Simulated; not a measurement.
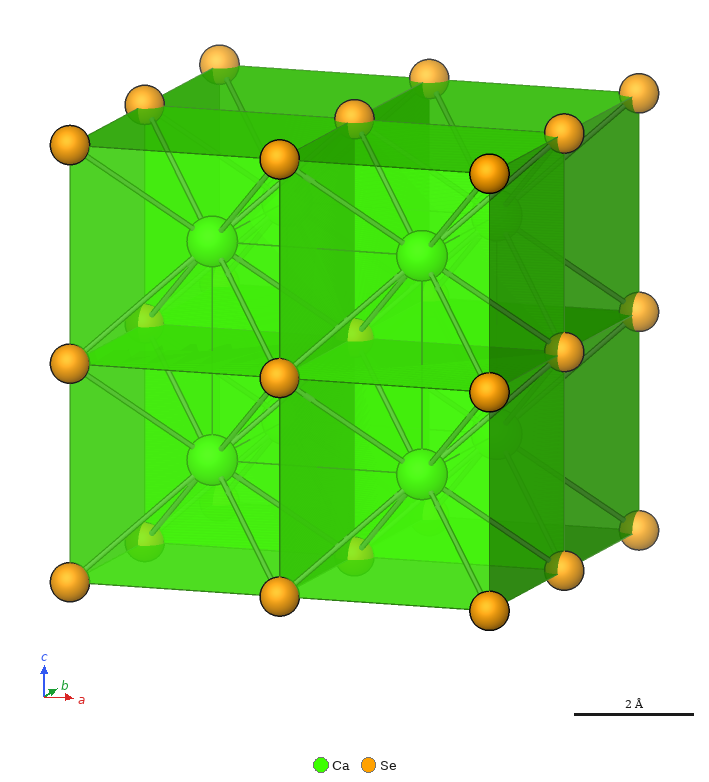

Fig. 1: The input geometry (polyhedral view of the cell of the calculation, seen slightly off an axis; polyhedra are completed across the faces of the cell).

CaSe: geometry relaxation (part 1 of 2)

CaSe (Pm-3m, 2 atoms in the cell), computed with DFT PBE, scalar-relativistic, plane waves, PAW, no spin polarisation.

The structure was made by swapping elements on the sites of another compound; it need not be a known phase. It belongs to a series of runs on one base structure; here: caesium chloride type (Pm-3m, No. 221).

**What the program printed**
```
Engine: dft, x86_64-unknown-linux-gnu
Pseudopotentials: kind: paw
Pseudopotential: Ca, paw, valence charge 10, recommended cutoff 420 eV (normal), Ca.paw
Pseudopotential: Se, paw, valence charge 16, recommended cutoff 420 eV (normal), Se.paw
Functional definition: PBE
  parameter kappa = 0.804
  parameter beta = 0.06672455060314922
  exchange = pbe_x(kappa = kappa, mu = beta*pi^2/3)
  correlation = pbe_c(beta = beta)
Crystal: 2 atoms, lattice volume = 53.161 Å³
Basis set: ecut = 420 eV, 1021 PW (Γ), exchange–correlation on 54×54×54 points (8 copies of the dense FFT grid, shifted against one another)
Bands: 17, of which v1, the nominal top of the filled ones, is band 13 counted from 1 (12 counted from 0)
Symmetry: 48 space group operations
Space group: Pm-3m (ITA 221), of the structure as read, at distance tolerance 3.8e-5 Å
k-points: 35 of 512
Non-local potential: Ca, projectors of the file, l = 0: 3, l = 1: 2, l = 2: 2
Non-local potential: Se, projectors of the file, l = 0: 2, l = 1: 2, l = 2: 3, l = 3: 1
PAW form: soft (Blöchl's): semilocal exchange-correlation on the pseudo side does not see the compensation charge
PAW one-centre angular grid: Ca, 110 points (default); XC on 64 Gauss nodes
PAW one-centre angular grid: Se, 590 points (default); XC on 64 Gauss nodes
Initial density: superposition of atomic densities (neutral atoms: chi_scale 0, normalization atom), corrected by the library's trained network
Initial wavefunctions: pseudopotential atomic-orbital guess
Functional: x = pbe(κ = 0.804, μ = 0.2195149727645171), c = pbe(β = 0.06672455060314922)
SCF iter   1: F=—  HF=-7289.260110 eV  |F-HF|=—  |Δ(HF+E_count)|=         —  Δρ=1.57e-3  dr2=2.02e-3  ethr=1.77e-3  ⟨swp⟩=6.7  Hψ=3466  notcnv=0
preconditioner: auto → Resta (q_TF=auto, 2.422 Å⁻¹)  ε∞=4.4  [insulator: Δε(μ)=0.856 eV  Ē_g=7.822 eV  σ=0.020 eV  W_gap=1.00  n_scr=18 (ndim 8)  ℏωp=14.4 eV  f_vac=0.000  D(μ)=0.00/eV (n_scr^D=0)  ε∞_Penn≈4.4]
SCF iter   2: F=—  HF=-7289.259767 eV  |F-HF|=—  |Δ(HF+E_count)|=   3.43e-4  Δρ=8.50e-4  dr2=7.41e-4  ethr=7.77e-6  ⟨swp⟩=2.0  Hψ=1066  notcnv=0
SCF iter   3: F=—  HF=-7289.259823 eV  |F-HF|=—  |Δ(HF+E_count)|=   5.54e-5  Δρ=4.67e-4  dr2=1.98e-4  ethr=2.85e-6  ⟨swp⟩=2.0  Hψ=873  notcnv=0
SCF iter   4: F=—  HF=-7289.259749 eV  |F-HF|=—  |Δ(HF+E_count)|=   7.34e-5  Δρ=1.18e-4  dr2=8.79e-6  ethr=7.60e-7  ⟨swp⟩=2.1  Hψ=1038  notcnv=0
SCF iter   5: F=—  HF=-7289.259757 eV  |F-HF|=—  |Δ(HF+E_count)|=   7.34e-6  Δρ=3.94e-5  dr2=6.41e-7  ethr=3.38e-8  ⟨swp⟩=2.9  Hψ=1054  notcnv=0
SCF iter   6: F=-7289.259757 eV  HF=-7289.259757 eV  |F-HF|=1.63e-8  |Δ(HF+E_count)|=   5.08e-7  Δρ=1.18e-5  dr2=9.01e-8  ethr=3.85e-10  ⟨swp⟩=8.6  Hψ=4332  notcnv=0
SCF 1 converged in 6 iterations: F = -7289.259757 eV  dr2 = 9.01e-8
  Residual-converged pass: ⟨swp⟩=1.0  Hψ=735  notcnv=0  max |occ|·‖R‖ = 6.8e-9 eV (tolerance 1.0e-8 eV)  dr2=9.01e-8  dr2_onsite=1.08e-8  max |Δocc| = 1.2e-232
  greatest PAW one-centre occupation: 1.000 electrons in one spin orbital (limit 2), on the Se atom at site 1 (counted from 0), in its partial waves of l = 2
relax step   1: F+E_penalty+E_count = -7289.25975712 eV  Δ(F+E_penalty+E_count) = +0.000e0 eV  max|allowed force component| = 4.766e-31 eV/Å  Δτ_max = 0.0000 Å  P = -3.756 GPa  Ω = 53.161 Å³  (6 SCF iters, dr2 threshold 1.00e-7 eV, accepted)
Crystal: 2 atoms, lattice volume = 48.635 Å³
Basis set: ecut = 420 eV, 949 PW (Γ), exchange–correlation on 54×54×54 points (8 copies of the dense FFT grid, shifted against one another)
Initial density: handed on by an earlier stage of this run
Initial wavefunctions: those handed on with the density
iter 1 solved again at ethr=1.15e-4 eV; its pass at ethr=3.10e-3 eV (dr2=2.99e-2 eV) is discarded
SCF iter   1: F=—  HF=-7289.327161 eV  |F-HF|=—  |Δ(HF+E_count)|=         —  Δρ=5.11e-3  dr2=2.98e-2  ethr=1.15e-4  ⟨swp⟩=1.0  Hψ=3818  notcnv=0
preconditioner: auto → Resta (q_TF=auto, 2.458 Å⁻¹)  ε∞=4.5  [insulator: Δε(μ)=0.604 eV  Ē_g=8.045 eV  σ=0.020 eV  W_gap=1.00  n_scr=18 (ndim 8)  ℏωp=15.1 eV  f_vac=0.000  D(μ)=0.00/eV (n_scr^D=0)  ε∞_Penn≈4.5]
SCF iter   2: F=—  HF=-7289.318522 eV  |F-HF|=—  |Δ(HF+E_count)|=   8.64e-3  Δρ=2.01e-3  dr2=4.07e-3  ethr=1.15e-4  ⟨swp⟩=2.0  Hψ=840  notcnv=0
SCF iter   3: F=—  HF=-7289.317291 eV  |F-HF|=—  |Δ(HF+E_count)|=   1.23e-3  Δρ=8.79e-4  dr2=3.26e-4  ethr=1.56e-5  ⟨swp⟩=3.0  Hψ=1159  notcnv=0
SCF iter   4: F=—  HF=-7289.317310 eV  |F-HF|=—  |Δ(HF+E_count)|=   1.87e-5  Δρ=3.18e-4  dr2=4.83e-5  ethr=1.25e-6  ⟨swp⟩=3.0  Hψ=1111  notcnv=0
SCF iter   5: F=—  HF=-7289.317319 eV  |F-HF|=—  |Δ(HF+E_count)|=   9.20e-6  Δρ=6.61e-5  dr2=2.15e-6  ethr=1.86e-7  ⟨swp⟩=3.0  Hψ=1050  notcnv=0
SCF iter   6: F=-7289.317321 eV  HF=-7289.317321 eV  |F-HF|=4.45e-8  |Δ(HF+E_count)|=   1.51e-6  Δρ=1.03e-5  dr2=3.65e-8  ethr=7.69e-10  ⟨swp⟩=9.1  Hψ=4712  notcnv=0
SCF 2 converged in 6 iterations: F = -7289.317321 eV  dr2 = 3.65e-8
  Residual-converged pass: ⟨swp⟩=1.0  Hψ=735  notcnv=0  max |occ|·‖R‖ = 7.0e-9 eV (tolerance 1.0e-8 eV)  dr2=3.65e-8  dr2_onsite=1.30e-8  max |Δocc| = 1.6e-182
relax step   2: F+E_penalty+E_count = -7289.31732074 eV  Δ(F+E_penalty+E_count) = -5.756e-2 eV  max|allowed force component| = 4.930e-32 eV/Å  Δτ_max = 0.0000 Å  P = -0.009 GPa  Ω = 48.635 Å³  energy of the carried Pulay correction = +2.221e-4 eV  (6 SCF iters, dr2 threshold 2.00e-7 eV, accepted)
Basis set: ecut = 420 eV, 949 PW (Γ), exchange–correlation on 50×50×50 points (8 copies of the dense FFT grid, shifted against one another)
Initial wavefunctions: pseudopotential atomic-orbital guess (no wavefunctions were taken with the density)
iter 1 solved again at ethr=2.47e-7 eV; its pass at ethr=3.10e-3 eV (dr2=6.42e-5 eV) is discarded
SCF iter   1: F=—  HF=-7289.317096 eV  |F-HF|=—  |Δ(HF+E_count)|=         —  Δρ=7.36e-5  dr2=3.48e-7  ethr=2.47e-7  ⟨swp⟩=2.5  Hψ=4718  notcnv=0
preconditioner: auto → Resta (q_TF=auto, 2.458 Å⁻¹)  ε∞=4.4  [insulator: Δε(μ)=0.790 eV  Ē_g=8.227 eV  σ=0.020 eV  W_gap=1.00  n_scr=18 (ndim 8)  ℏωp=15.1 eV  f_vac=0.000  D(μ)=0.00/eV (n_scr^D=0)  ε∞_Penn≈4.4]
SCF iter   2: F=—  HF=-7289.317106 eV  |F-HF|=—  |Δ(HF+E_count)|=   1.06e-5  Δρ=3.91e-5  dr2=1.16e-7  ethr=1.34e-9  ⟨swp⟩=2.0  Hψ=1050  notcnv=0
SCF iter   3: F=—  HF=-7289.317106 eV  |F-HF|=—  |Δ(HF+E_count)|=   1.31e-7  Δρ=1.11e-5  dr2=1.25e-8  ethr=4.47e-10  ⟨swp⟩=2.0  Hψ=845  notcnv=0
SCF iter   4: F=—  HF=-7289.317106 eV  |F-HF|=—  |Δ(HF+E_count)|=   1.45e-8  Δρ=1.41e-6  dr2=7.83e-10  ethr=4.81e-11  ⟨swp⟩=2.2  Hψ=938  notcnv=0
SCF iter   5: F=—  HF=-7289.317106 eV  |F-HF|=—  |Δ(HF+E_count)|=  7.80e-10  Δρ=3.49e-7  dr2=5.88e-11  ethr=3.01e-12  ⟨swp⟩=2.0  Hψ=703  notcnv=0
SCF iter   6: F=-7289.317106 eV  HF=-7289.317106 eV  |F-HF|=5.46e-12  |Δ(HF+E_count)|=  8.73e-11  Δρ=6.46e-8  dr2=1.32e-12  ethr=1.00e-12  ⟨swp⟩=5.3  Hψ=2333  notcnv=0
SCF 3 converged in 6 iterations: F = -7289.317106 eV  dr2 = 1.32e-12
relax step   3: F+E_penalty+E_count = -7289.31710627 eV  Δ(F+E_penalty+E_count) = +2.145e-4 eV  max|allowed force component| = 2.465e-32 eV/Å  Δτ_max = 0.0000 Å  P = -0.010 GPa  Ω = 48.635 Å³  stress off target by 1.01e-2 GPa  SCF on the basis re-selected at this cell (its energy is not comparable with the rows above)  (6 SCF iters)
```

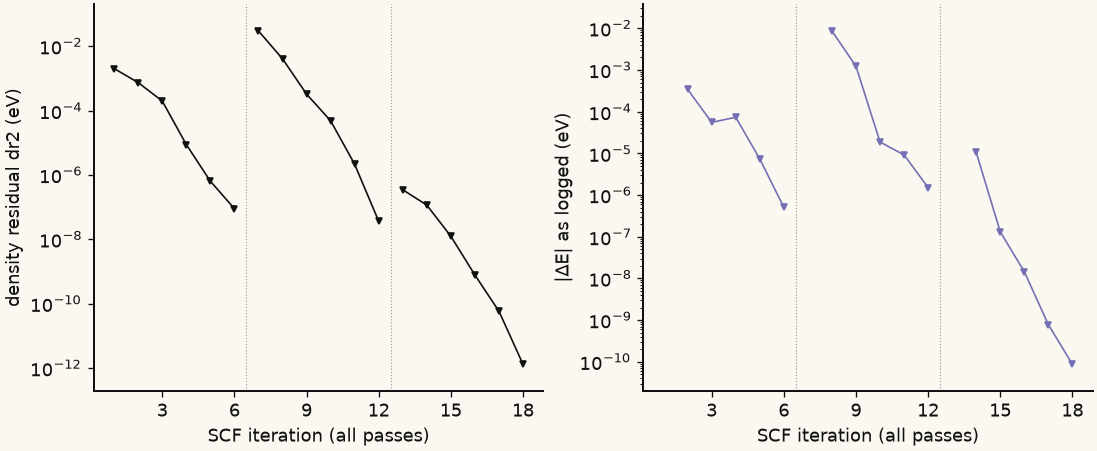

Fig. 2: Convergence of the self-consistent field: density residual dr2 and size of the energy change against the SCF iteration. The dotted lines part the SCF passes of the relaxation: geometry steps, rejected trials and re-solves on a re-selected basis. The passes take 6, 6 and 6 iterations.

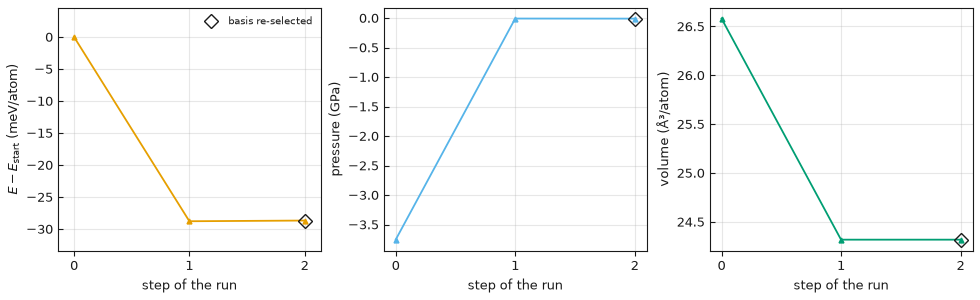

Fig. 3: Progress of the relaxation, step by step (the first geometry is step 0 here and step 1 in the log).

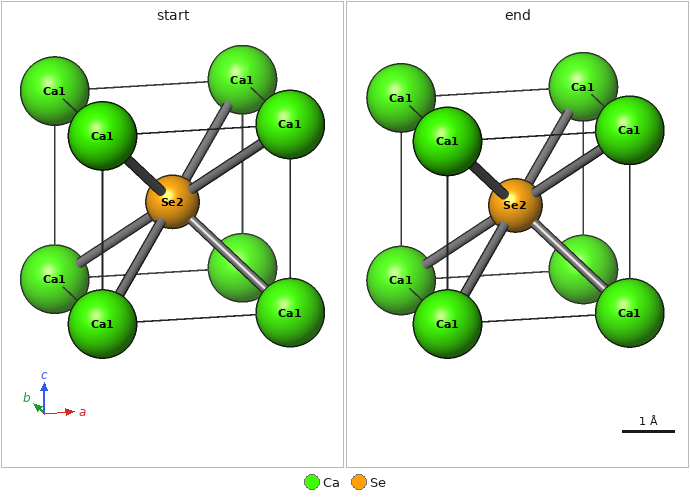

Fig. 4: Before (left) and after (right) the relaxation, at one scale (ball-and-stick view of the cell of the calculation, seen slightly off an axis). No atom moves by more than 0.005 Å relative to the cell. Cell: a = b = c 3.760 → 3.650 Å (−2.9 %). Volume −8.5 %. Among the contacts that change: Ca1–Se2 3.256 → 3.161 Å. The space group stays Pm-3m (No. 221). The energy falls by 28.8 meV per atom in 1 geometry step. All forces vanish by symmetry, so only the cell relaxes. Pressure: −3.76 GPa at the start and −0.01 GPa at the end. A last SCF at the same geometry on a re-selected plane-wave basis shifts the energy by +0.1 meV per atom. (Atoms are counted from 1 in the order of the input.)

Time and hardware: the PBE cell relaxation behind this (2 atoms in its input) took 5.4 s on one thread of Intel Xeon at 2.8 GHz (Skylake/Cascade Lake), with a peak memory of 0.4 GiB. Command: `dft run input.yaml --threads 1 --pin off --max-ram 2560MiB --backend cpu --events-out ev --progress --plain --runs-dir out`. The host was shared, so the time is rough. The program was a development build.
